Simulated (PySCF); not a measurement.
# C₂H₉BNP: NMR shifts at several levels of theory, part 2 of 2

PySCF 2.14.0. Atoms count from 0.

## (8) Shielding tensors: PBE0/cc-pVTZ

The job: settings as JSON, then the geometry in Å.

```
{"job": {"kind": "nmr", "xc": "PBE0", "basis": "cc-pVTZ", "pop": true}, "charge": 0, "multiplicity": 1}
C     -1.312141    -1.979331     0.948539
C     -0.711827    -0.788066     1.087329
B     -1.143150     0.464495     0.267570
N     -0.474769     1.682456     0.396634
P      2.267360     0.867584    -1.277520
H     -1.011695    -2.864836     1.519785
H     -2.142211    -2.112805     0.245533
H      0.114948    -0.719233     1.809559
H     -2.069361     0.397936    -0.513478
H     -0.720207     2.508563    -0.131970
H      0.318149     1.822317     1.010976
H      1.286047     0.882346    -2.313043
H      1.825203    -0.387035    -0.761303
H      3.265127     0.273819    -2.112576
```

Method: GIAO PBE0/cc-pVTZ NMR shielding, non-relativistic, gas phase.

Output:

```text
coarse grid: 11528 points
cycle   1  E = -502.2741412057  dE =  4.903e-02  |g| = 4.279e-01  |ddm| = 7.032e+00
cycle   2  E = -502.2618148662  dE =  1.233e-02  |g| = 4.967e-01  |ddm| = 1.541e+00
cycle   3  E = -502.3205589477  dE = -5.874e-02  |g| = 8.685e-02  |ddm| = 8.306e-01
cycle   4  E = -502.3222081613  dE = -1.649e-03  |g| = 3.572e-02  |ddm| = 1.610e-01
cycle   5  E = -502.3225222371  dE = -3.141e-04  |g| = 7.128e-03  |ddm| = 5.349e-02
cycle   6  E = -502.3225337786  dE = -1.154e-05  |g| = 2.832e-03  |ddm| = 1.383e-02
cycle   7  E = -502.3225355250  dE = -1.746e-06  |g| = 7.521e-04  |ddm| = 4.446e-03
final grid: 104896 points
cycle   8  E = -502.3237083358  dE = -6.015e-05  |g| = 7.598e-03  |ddm| = 9.511e-02
cycle   9  E = -502.3237050734  dE =  3.262e-06  |g| = 8.505e-03  |ddm| = 2.583e-02
cycle  10  E = -502.3237215459  dE = -1.647e-05  |g| = 1.121e-03  |ddm| = 1.338e-02
cycle  11  E = -502.3237218105  dE = -2.647e-07  |g| = 3.564e-04  |ddm| = 1.907e-03
cycle  12  E = -502.3237218417  dE = -3.113e-08  |g| = 9.315e-05  |ddm| = 5.641e-04
cycle  13  E = -502.3237218435  dE = -1.870e-09  |g| = 3.797e-05  |ddm| = 1.723e-04
cycle  14  E = -502.3237218439  dE = -3.565e-10  |g| = 8.550e-06  |ddm| = 5.729e-05
converged SCF energy = -502.3237218439

GIAO shielding tensors (ppm)
atom      isotropic    diamagn.    paramagn.     s11        s22        s33       span
  0 C       39.105     254.041    -214.936    -85.493     41.925    160.885    246.378
  1 C       40.944     250.762    -209.818    -81.245     32.590    171.489    252.734
  2 B       67.775     199.067    -131.292     34.521     54.267    114.537     80.016
  3 N      152.581     307.119    -154.538     56.650    182.889    218.205    161.555
  4 P      582.555     969.166    -386.611    539.779    593.644    614.242     74.463
  5 H       24.834      29.820      -4.985     21.480     24.768     28.255      6.775
  6 H       24.892      30.651      -5.759     21.111     24.987     28.577      7.466
  7 H       24.837      31.876      -7.039     20.070     25.742     28.699      8.629
  8 H       26.442      31.940      -5.498     24.940     26.458     27.928      2.988
  9 H       27.410      30.892      -3.482     23.998     25.166     33.067      9.069
 10 H       27.470      31.320      -3.850     24.556     25.699     32.154      7.599
 11 H       29.454      30.600      -1.146     24.806     28.268     35.288     10.482
 12 H       29.398      31.838      -2.440     24.234     28.034     35.925     11.691
 13 H       29.387      28.848       0.538     24.932     25.935     37.292     12.360
```

It took 38 s on 1 thread of Arm Neoverse V1, shared host; peak memory 1.1 GiB.

In short: δ C0 148.2, C1 146.3, B2 35.0, N3 114.2, H5 6.46, H7 6.45 ppm.

## (9) NMR shieldings: PBE0/aug-cc-pVDZ

Same as in step 8 but for these lines:

```diff
@@ -1,2 +1,2 @@
-{"job": {"kind": "nmr", "xc": "PBE0", "basis": "cc-pVTZ", "pop": true}, "charge": 0, "multiplicity": 1}
+{"job": {"kind": "nmr", "xc": "PBE0", "basis": "aug-cc-pVDZ", "pop": true}, "charge": 0, "multiplicity": 1}
 C     -1.312141    -1.979331     0.948539
```

With the program's defaults for keys left out, this is: GIAO PBE0/aug-cc-pVDZ NMR shielding, non-relativistic, gas phase.

Output:

```text
coarse grid: 11528 points
cycle   1  E = -502.2148915015  dE =  8.572e-02  |g| = 4.020e-01  |ddm| = 8.819e+00
cycle   2  E = -502.2010943826  dE =  1.380e-02  |g| = 4.752e-01  |ddm| = 2.124e+00
cycle   3  E = -502.2580054067  dE = -5.691e-02  |g| = 8.211e-02  |ddm| = 9.028e-01
cycle   4  E = -502.2597031205  dE = -1.698e-03  |g| = 2.503e-02  |ddm| = 1.782e-01
cycle   5  E = -502.2598617483  dE = -1.586e-04  |g| = 7.027e-03  |ddm| = 7.148e-02
cycle   6  E = -502.2598742112  dE = -1.246e-05  |g| = 2.181e-03  |ddm| = 1.601e-02
cycle   7  E = -502.2598753683  dE = -1.157e-06  |g| = 5.482e-04  |ddm| = 4.277e-03
final grid: 104896 points
cycle   8  E = -502.2724645838  dE = -2.689e-05  |g| = 7.070e-03  |ddm| = 1.559e-01
cycle   9  E = -502.2724606892  dE =  3.895e-06  |g| = 8.368e-03  |ddm| = 3.843e-02
cycle  10  E = -502.2724779871  dE = -1.730e-05  |g| = 9.911e-04  |ddm| = 1.715e-02
cycle  11  E = -502.2724782371  dE = -2.499e-07  |g| = 2.209e-04  |ddm| = 2.173e-03
cycle  12  E = -502.2724782488  dE = -1.170e-08  |g| = 7.930e-05  |ddm| = 5.644e-04
cycle  13  E = -502.2724782503  dE = -1.508e-09  |g| = 3.025e-05  |ddm| = 1.950e-04
cycle  14  E = -502.2724782505  dE = -2.390e-10  |g| = 6.274e-06  |ddm| = 5.970e-05
converged SCF energy = -502.2724782505

GIAO shielding tensors (ppm)
atom      isotropic    diamagn.    paramagn.     s11        s22        s33       span
  0 C       54.253     226.287    -172.033    -62.604     54.193    171.170    233.774
  1 C       54.904     199.889    -144.985    -60.360     45.304    179.768    240.128
  2 B       73.739     223.488    -149.748     40.579     61.369    119.269     78.690
  3 N      165.106     277.861    -112.754     72.498    191.162    231.659    159.161
  4 P      626.515     965.054    -338.539    585.375    637.327    656.843     71.468
  5 H       24.799      35.237     -10.437     21.507     24.836     28.056      6.549
  6 H       24.955      35.506     -10.552     21.182     25.235     28.446      7.264
  7 H       24.866      33.297      -8.431     20.153     25.911     28.535      8.382
  8 H       26.333      25.407       0.927     24.951     26.389     27.660      2.709
  9 H       27.506      34.503      -6.996     24.165     25.441     32.914      8.749
 10 H       27.557      30.334      -2.777     24.654     26.009     32.008      7.354
 11 H       29.549      30.107      -0.558     24.732     28.388     35.528     10.796
 12 H       29.490      31.933      -2.443     24.224     28.114     36.132     11.908
 13 H       29.467      25.095       4.372     24.878     26.041     37.482     12.604
```

Wall time 24 s (1 thread of Arm Neoverse V1, shared host); peak memory 0.89 GiB.

In short: δ C0 140.9, C1 140.2, B2 36.4, N3 104.7, H5 6.60, H7 6.53 ppm.

## (10) Nuclear shieldings: PBE0/IGLO-III

Same as in step 9 but for these lines:

```diff
@@ -1,2 +1,2 @@
-{"job": {"kind": "nmr", "xc": "PBE0", "basis": "aug-cc-pVDZ", "pop": true}, "charge": 0, "multiplicity": 1}
+{"job": {"kind": "nmr", "xc": "PBE0", "basis": "IGLO-III", "pop": true}, "charge": 0, "multiplicity": 1}
 C     -1.312141    -1.979331     0.948539
```

Method: GIAO PBE0/IGLO-III NMR shielding, non-relativistic, gas phase.

Output:

```text
coarse grid: 11528 points
cycle   1  E = -502.2796973090  dE =  2.215e-02  |g| = 4.442e-01  |ddm| = 2.248e+00
cycle   2  E = -502.2658453065  dE =  1.385e-02  |g| = 5.013e-01  |ddm| = 5.926e-01
cycle   3  E = -502.3253510924  dE = -5.951e-02  |g| = 9.542e-02  |ddm| = 3.127e-01
cycle   4  E = -502.3271098540  dE = -1.759e-03  |g| = 4.490e-02  |ddm| = 6.423e-02
cycle   5  E = -502.3276136674  dE = -5.038e-04  |g| = 6.995e-03  |ddm| = 2.303e-02
cycle   6  E = -502.3276229628  dE = -9.295e-06  |g| = 3.826e-03  |ddm| = 5.408e-03
cycle   7  E = -502.3276262114  dE = -3.249e-06  |g| = 7.271e-04  |ddm| = 1.879e-03
final grid: 104896 points
cycle   8  E = -502.3282618036  dE = -7.529e-05  |g| = 7.821e-03  |ddm| = 4.663e-02
cycle   9  E = -502.3282581174  dE =  3.686e-06  |g| = 8.603e-03  |ddm| = 9.485e-03
cycle  10  E = -502.3282744176  dE = -1.630e-05  |g| = 1.232e-03  |ddm| = 4.760e-03
cycle  11  E = -502.3282747017  dE = -2.841e-07  |g| = 4.549e-04  |ddm| = 7.557e-04
cycle  12  E = -502.3282747526  dE = -5.090e-08  |g| = 1.093e-04  |ddm| = 2.752e-04
cycle  13  E = -502.3282747549  dE = -2.342e-09  |g| = 4.452e-05  |ddm| = 7.443e-05
cycle  14  E = -502.3282747554  dE = -4.943e-10  |g| = 8.158e-06  |ddm| = 2.664e-05
converged SCF energy = -502.3282747554

GIAO shielding tensors (ppm)
atom      isotropic    diamagn.    paramagn.     s11        s22        s33       span
  0 C       31.302     252.864    -221.562    -96.727     33.877    156.755    253.482
  1 C       32.417     255.822    -223.404    -93.636     23.402    167.486    261.122
  2 B       61.724     195.119    -133.395     28.313     47.184    109.675     81.362
  3 N      146.706     316.561    -169.855     47.030    177.661    215.425    168.395
  4 P      574.068     969.807    -395.738    528.648    585.232    608.325     79.676
  5 H       24.903      29.322      -4.419     21.651     24.845     28.213      6.561
  6 H       24.995      30.900      -5.905     21.301     25.112     28.573      7.272
  7 H       24.932      32.621      -7.689     20.255     25.796     28.745      8.490
  8 H       26.494      31.563      -5.069     25.053     26.503     27.927      2.874
  9 H       27.592      31.657      -4.065     24.219     25.435     33.122      8.903
 10 H       27.628      32.582      -4.953     24.816     25.853     32.216      7.400
 11 H       29.483      30.851      -1.368     24.779     28.329     35.342     10.563
 12 H       29.441      31.716      -2.275     24.288     28.098     35.936     11.649
 13 H       29.387      29.898      -0.511     24.918     25.934     37.310     12.391
```

It took 34 s on 1 thread of Arm Neoverse V1, shared host; peak memory 1.2 GiB.

In short: δ C0 152.5, C1 151.4, B2 38.2, N3 113.8, H5 6.47, H7 6.44 ppm.

## (11) Shielding tensors: PBE0/pcSseg-0

Same as in step 10 but for these lines:

```diff
@@ -1,2 +1,2 @@
-{"job": {"kind": "nmr", "xc": "PBE0", "basis": "IGLO-III", "pop": true}, "charge": 0, "multiplicity": 1}
+{"job": {"kind": "nmr", "xc": "PBE0", "basis": "pcSseg-0", "pop": true}, "charge": 0, "multiplicity": 1}
 C     -1.312141    -1.979331     0.948539
```

Level: GIAO PBE0/pcSseg-0 NMR shielding, non-relativistic, gas phase.

Output:

```text
coarse grid: 11528 points
cycle   1  E = -501.4312519654  dE = -4.815e-03  |g| = 3.086e-01  |ddm| = 3.274e+00
cycle   2  E = -501.4311489369  dE =  1.030e-04  |g| = 3.309e-01  |ddm| = 7.371e-01
cycle   3  E = -501.4576457231  dE = -2.650e-02  |g| = 8.038e-02  |ddm| = 4.029e-01
cycle   4  E = -501.4592789059  dE = -1.633e-03  |g| = 2.123e-02  |ddm| = 9.317e-02
cycle   5  E = -501.4593915780  dE = -1.127e-04  |g| = 5.286e-03  |ddm| = 2.253e-02
cycle   6  E = -501.4593984291  dE = -6.851e-06  |g| = 1.946e-03  |ddm| = 6.485e-03
final grid: 104896 points
cycle   7  E = -501.4820611254  dE = -1.278e-05  |g| = 5.962e-03  |ddm| = 2.338e-02
cycle   8  E = -501.4820562148  dE =  4.911e-06  |g| = 7.763e-03  |ddm| = 1.164e-02
cycle   9  E = -501.4820692070  dE = -1.299e-05  |g| = 8.721e-04  |ddm| = 6.131e-03
cycle  10  E = -501.4820694177  dE = -2.106e-07  |g| = 1.014e-04  |ddm| = 1.123e-03
cycle  11  E = -501.4820694189  dE = -1.231e-09  |g| = 7.967e-05  |ddm| = 1.717e-04
cycle  12  E = -501.4820694205  dE = -1.581e-09  |g| = 1.396e-05  |ddm| = 8.197e-05
cycle  13  E = -501.4820694205  dE = -6.048e-11  |g| = 1.414e-06  |ddm| = 1.741e-05
converged SCF energy = -501.4820694205

GIAO shielding tensors (ppm)
atom      isotropic    diamagn.    paramagn.     s11        s22        s33       span
  0 C       36.399     257.026    -220.627    -93.160     37.052    165.306    258.466
  1 C       40.972     265.944    -224.972    -84.985     30.041    177.859    262.844
  2 B       69.000     189.532    -120.532     35.412     51.509    120.077     84.665
  3 N      149.244     325.395    -176.151     45.403    181.494    220.835    175.432
  4 P      616.330     966.147    -349.818    569.362    626.556    653.071     83.710
  5 H       26.099      29.240      -3.141     22.966     26.398     28.932      5.966
  6 H       26.177      30.584      -4.407     22.649     26.535     29.346      6.697
  7 H       26.286      33.567      -7.281     22.276     27.053     29.530      7.254
  8 H       26.781      30.595      -3.814     25.580     26.745     28.017      2.436
  9 H       29.116      30.608      -1.493     25.413     26.757     35.178      9.766
 10 H       29.081      32.240      -3.159     25.712     27.618     33.913      8.202
 11 H       30.915      30.898       0.016     25.648     29.658     37.438     11.790
 12 H       30.906      31.643      -0.737     25.141     29.560     38.016     12.874
 13 H       30.779      30.339       0.441     25.932     27.195     39.211     13.279
```

Wall time 5.6 s (1 thread of Arm Neoverse V1, shared host); peak memory 0.45 GiB.

In short: δ C0 157.1, C1 152.5, B2 35.9, N3 116.8, H5 6.73, H6 6.66 ppm.

## (12) Nuclear shieldings: PBE0/pcSseg-2

Same as in step 11 but for these lines:

```diff
@@ -1,2 +1,2 @@
-{"job": {"kind": "nmr", "xc": "PBE0", "basis": "pcSseg-0", "pop": true}, "charge": 0, "multiplicity": 1}
+{"job": {"kind": "nmr", "xc": "PBE0", "basis": "pcSseg-2", "pop": true}, "charge": 0, "multiplicity": 1}
 C     -1.312141    -1.979331     0.948539
```

Method: GIAO PBE0/pcSseg-2 NMR shielding, non-relativistic, gas phase.

Output:

```text
coarse grid: 11528 points
cycle   1  E = -502.2750238906  dE =  3.975e-02  |g| = 4.363e-01  |ddm| = 2.341e+00
cycle   2  E = -502.2611199223  dE =  1.390e-02  |g| = 5.026e-01  |ddm| = 6.779e-01
cycle   3  E = -502.3220767049  dE = -6.096e-02  |g| = 8.965e-02  |ddm| = 3.723e-01
cycle   4  E = -502.3238209724  dE = -1.744e-03  |g| = 3.579e-02  |ddm| = 7.270e-02
cycle   5  E = -502.3241383932  dE = -3.174e-04  |g| = 7.050e-03  |ddm| = 2.385e-02
cycle   6  E = -502.3241488210  dE = -1.043e-05  |g| = 3.436e-03  |ddm| = 6.620e-03
cycle   7  E = -502.3241514234  dE = -2.602e-06  |g| = 7.195e-04  |ddm| = 2.143e-03
final grid: 104896 points
cycle   8  E = -502.3322709056  dE = -7.808e-05  |g| = 7.079e-03  |ddm| = 3.642e-02
cycle   9  E = -502.3322672519  dE =  3.654e-06  |g| = 8.291e-03  |ddm| = 9.706e-03
cycle  10  E = -502.3322831616  dE = -1.591e-05  |g| = 1.000e-03  |ddm| = 5.139e-03
cycle  11  E = -502.3322833776  dE = -2.159e-07  |g| = 3.613e-04  |ddm| = 7.915e-04
cycle  12  E = -502.3322834086  dE = -3.107e-08  |g| = 9.587e-05  |ddm| = 2.575e-04
cycle  13  E = -502.3322834107  dE = -2.081e-09  |g| = 3.331e-05  |ddm| = 7.939e-05
cycle  14  E = -502.3322834110  dE = -2.624e-10  |g| = 8.347e-06  |ddm| = 2.309e-05
converged SCF energy = -502.3322834110

GIAO shielding tensors (ppm)
atom      isotropic    diamagn.    paramagn.     s11        s22        s33       span
  0 C       30.034     252.409    -222.375    -99.191     32.480    156.813    256.004
  1 C       31.587     255.958    -224.371    -95.312     22.336    167.737    263.049
  2 B       61.192     195.328    -134.137     27.447     46.647    109.481     82.034
  3 N      146.640     322.482    -175.842     46.500    177.869    215.552    169.052
  4 P      564.477     967.376    -402.900    521.124    575.177    597.130     76.006
  5 H       24.739      29.550      -4.811     21.419     24.632     28.167      6.748
  6 H       24.827      31.023      -6.196     21.061     24.891     28.529      7.468
  7 H       24.761      33.328      -8.567     20.048     25.597     28.638      8.590
  8 H       26.426      31.328      -4.902     24.918     26.395     27.964      3.047
  9 H       27.323      31.729      -4.407     23.863     25.074     33.031      9.168
 10 H       27.394      33.604      -6.210     24.450     25.532     32.200      7.750
 11 H       29.314      31.318      -2.004     24.703     28.054     35.186     10.483
 12 H       29.254      32.515      -3.261     24.167     27.833     35.762     11.595
 13 H       29.218      29.395      -0.177     24.800     25.706     37.149     12.349
```

Run time: 49 s. Hardware: 1 thread of Arm Neoverse V1, shared host; peak memory 1.3 GiB.

This run: δ C0 154.1, C1 152.5, B2 37.9, N3 115.0, H5 6.51, H7 6.48 ppm.

## (13) Side by side: NMR shifts

Shifts (ppm) of some atoms, chosen among heavy atoms and hydrogens apart, with basis size and wall time:

| run | C0 | C1 | H8 | H10 | B2 | N3 | P4 | functions | time |
| --- | --- | --- | --- | --- | --- | --- | --- | --- | --- |
| PBE0/6-31G* | 137.8 | 133.0 | 5.10 | 3.33 | 32.2 | 92.3 | -212.4 | 92 | 8.2 s |
| PBE0/6-311+G(2d,p) | 147.6 | 146.0 | 4.96 | 3.60 | 35.5 | 111.2 | -270.5 | 197 | 22 s |
| PBE0/def2-SVP | 142.1 | 138.2 | 4.86 | 3.74 | 34.7 | 104.8 | -232.8 | 119 | 10 s |
| PBE0/def2-TZVP | 149.0 | 147.3 | 4.99 | 3.60 | 36.0 | 113.5 | -274.0 | 215 | 26 s |
| PBE0/cc-pVDZ | 141.9 | 139.2 | 4.89 | 3.66 | 35.8 | 106.7 | -228.7 | 119 | 11 s |
| PBE0/cc-pVTZ | 148.2 | 146.3 | 4.85 | 3.82 | 35.0 | 114.2 | -262.8 | 280 | 38 s |
| PBE0/aug-cc-pVDZ | 140.9 | 140.2 | 5.06 | 3.84 | 36.4 | 104.7 | -254.5 | 200 | 24 s |
| PBE0/IGLO-III | 152.5 | 151.4 | 4.88 | 3.75 | 38.2 | 113.8 | -267.3 | 274 | 34 s |
| PBE0/pcSseg-0 | 157.1 | 152.5 | 6.05 | 3.75 | 35.9 | 116.8 | -334.9 | 67 | 5.6 s |
| PBE0/pcSseg-2 | 154.1 | 152.5 | 4.82 | 3.85 | 37.9 | 115.0 | -267.9 | 313 | 49 s |

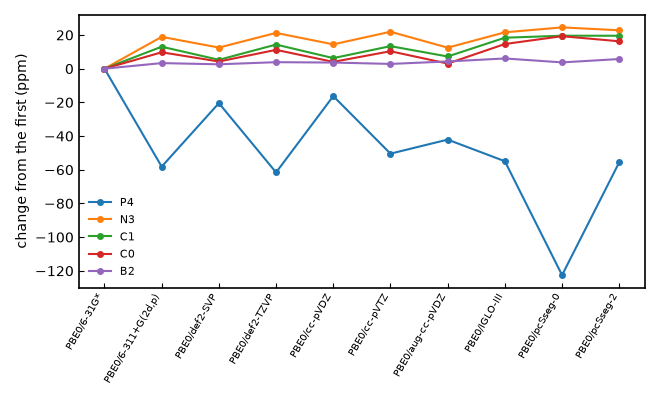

How five of the tabulated atoms move from run to run.

## (14) Summary of results

The summary covers parts 1 to 2.

| quantity | value |
| --- | --- |
| point group | C1 |
| rotational constants (main isotopes) | 4.86, 1.39, 1.14 GHz |
| ¹³C shifts against TMS (PBE0/6-31G*) | 137.8, 133.0 ppm |
| ¹H shifts against TMS (PBE0/6-31G*) | 6.30, 6.29, 6.25, 5.10, 3.48, 3.33, 2.07, 2.05, 2.04 ppm |
| ¹¹B shifts against BF3·OEt2 (PBE0/6-31G*) | 32.2 ppm |
| ¹⁵N shifts against NH3 (PBE0/6-31G*) | 92.3 ppm |
| ³¹P shifts against H3PO4 (PBE0/6-31G*) | -212.4 ppm |
| range of the shift of P4 | -334.9 to -212.4 ppm |

In words: Single values in the summary come from the first sound run of each kind (PBE0/6-31G*), which need not be the best level. The start of the PBE0/def2-SVP relaxation was shaken at random by about 0.01 Å, so part of the energy gained, and of the first lengths quoted, undoes that. Relaxing lowered the energy by 0.332 eV in 7 steps; the close pair that moved most is B2–P4, from 3.582 to 3.766 Å. The structure rearranged or came apart on optimisation; the results belong to the end geometry, not to the formula as drawn. Shifts at one fixed geometry are not the observed spectrum, which averages over the motion. Across the 10 runs the shift of P4 moves most, between -334.9 (PBE0/pcSseg-0) and -212.4 ppm (PBE0/6-31G*). Most of that comes from the computed reference, not from the atom's own shielding.
